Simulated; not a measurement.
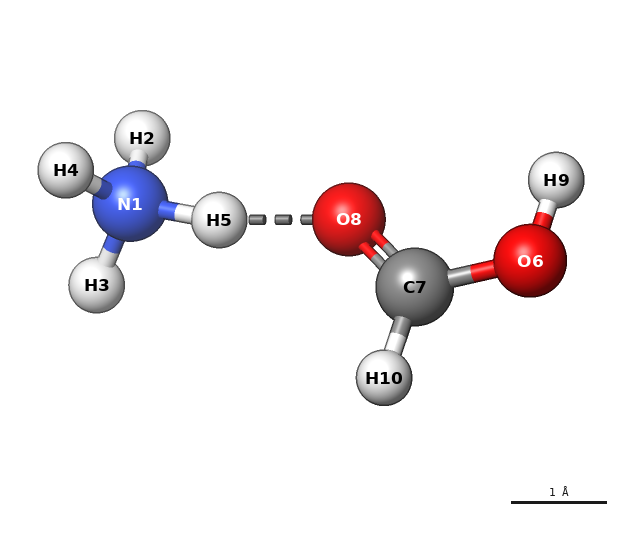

Two molecules or ions; the broken line marks their closest contact (measured against van der Waals radii). Charge +1, singlet. Geometry: a pair of rigid molecules at a changed separation. Program: an electronic-structure code.

### Which two species are they?

NH4 and CH2O2 (`O=CO.[NH4+]`).

### How long is the contact?

H5···O8 is 1.48 Å.

Give the counterpoise-corrected interaction energy (kJ/mol, monomers kept as in the pair) with RHF-CCSD(T) (frozen core)/def2-TZVPPD; ωB97M-V/def2-TZVPPD; PBE0-D4/def2-TZVPPD; B3LYP-D4/def2-TZVPPD; PBE-D4/def2-TZVPPD; r2SCAN-D4/def2-TZVPPD.

```
                                level  interaction energy (kJ/mol)
RHF-CCSD(T) (frozen core)/def2-TZVPPD                        −94.0
                  ωB97M-V/def2-TZVPPD                       −100.4
                  PBE0-D4/def2-TZVPPD                       −105.9
                 B3LYP-D4/def2-TZVPPD                       −103.4
                   PBE-D4/def2-TZVPPD                       −105.1
                r2SCAN-D4/def2-TZVPPD                       −104.1
```

Time and hardware: 18 timed runs behind this (inputs of 5 to 10 atoms) needed 1.1 s to 1.7 min of wall time each (median 2 s), on 4 threads of AMD EPYC 7R43. For example: PBE-D4/def2-TZVPPD (3 runs), 1.1 to 1.5 s each; CCSD(T)/def2-TZVPPD (3 runs), 20 s to 1.7 min each. This isn't a like-for-like benchmark. The hosts were shared, and the program was a development build.
